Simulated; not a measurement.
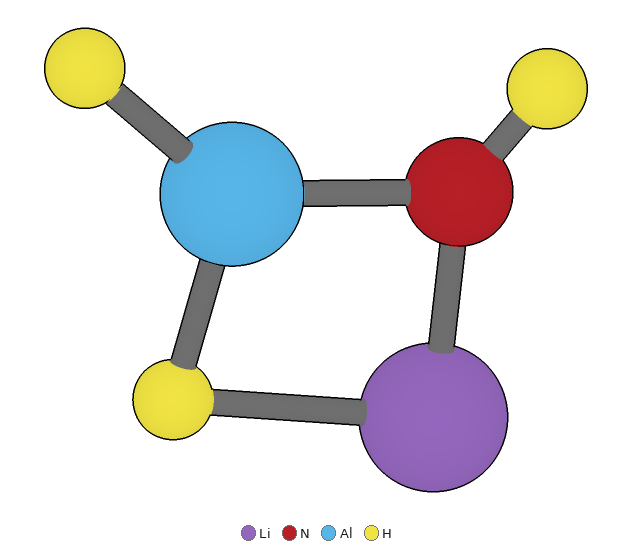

Rendered structure (ball-and-stick style). Every bond is drawn as one stick, whatever its order.

The computed structure is the end point of a PBE0-D4/def2-TZVP optimisation. No frequency run is at hand to confirm it as a minimum.

**What is the molecular formula?**

AlH₃LiN, 6 atoms: 1 aluminium, 3 hydrogen, 1 lithium and 1 nitrogen.

**How many bonds of each kind are drawn?**

2 Al–H, 1 Li–N, 1 Al–N, 1 Li–H, 1 N–H. Sticks follow a distance rule.

The parts below concern this one geometry. Atoms keep their numbers from picture to picture.

Symmetry

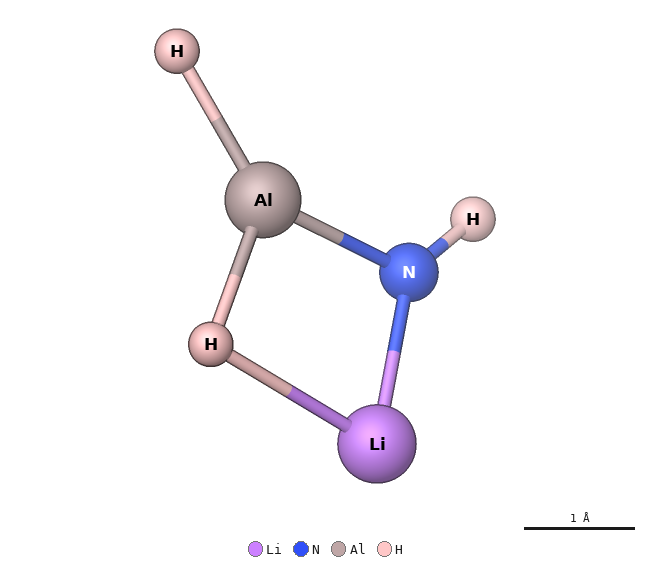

Atoms fade into the background with distance from the viewer. No frequency run is at hand to confirm it as a minimum. Masses are those of the most abundant isotopes; constants are for the rigid equilibrium geometry.

**Classify the rotor and give the rotational constants (MHz).**

An asymmetric top (Cs): A = 27383, B = 10520, C = 7600 MHz. Ray's parameter κ is −0.70, nearer the prolate limit.

Electronic properties

No frequency run is at hand to confirm it as a minimum. Level of theory: RKS PBE0-D4/def2-TZVPP.

**Give the HOMO energy (Kohn–Sham orbital) at this level.**

−6.13 eV.

**What is the HOMO–LUMO gap?**

5.42 eV.

Dipole moment

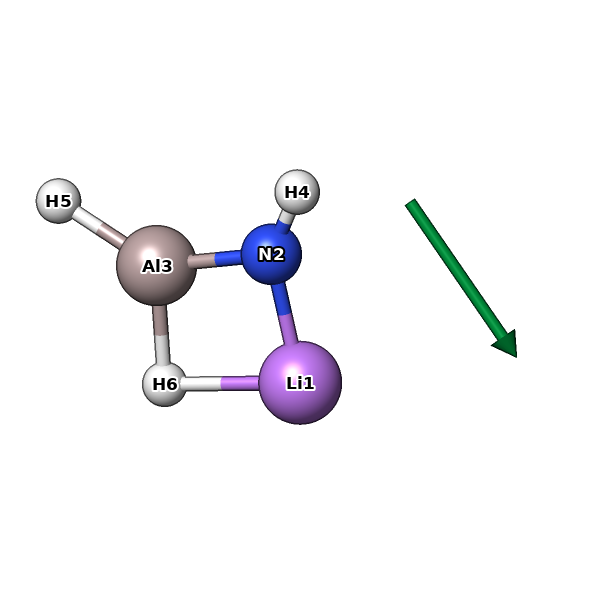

The arrow beside the molecule shows the direction of the dipole moment, from the negative to the positive end (its length means nothing). No frequency run is at hand to confirm it as a minimum. Properties computed with RKS PBE0-D4/def2-TZVP.

**Estimate the dipole moment.**

3.63 D; it points from the side of H5 to the side of Li1 (the outermost atoms at the two ends).

Charges

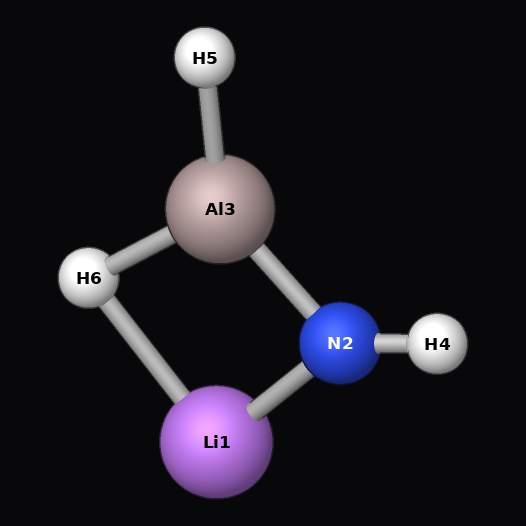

The questions are on Mulliken charges. No frequency run is at hand to confirm it as a minimum. Properties computed with RKS PBE0-D4/def2-TZVP.

**Which atom carries the highest charge (most positive or least negative)?**

Li1 (0.69 e).

**And the lowest?**

N2 (−0.87 e).

Give the Mulliken charges atom by atom.

```tsv
atom	value (e)
Li1	0.69
N2	−0.87
Al3	0.34
H4	0.20
H5	−0.12
H6	−0.24
```

Mulliken values depend strongly on the basis set and can even reverse the polarity of a bond.

Wall time of the runs with 6 atoms in the input: PBE0-D4/def2-TZVPP, 1.3 s; PBE0-D4/def2-TZVP, 8.5 s. They ran on 2 threads of Arm Neoverse V2. Launch command: `dft run in.yaml --threads 2 --pin off --events-out ev --progress --plain --max-ram 4352MiB`. This isn't a like-for-like benchmark. The hosts were shared with other jobs. The program was a development build.
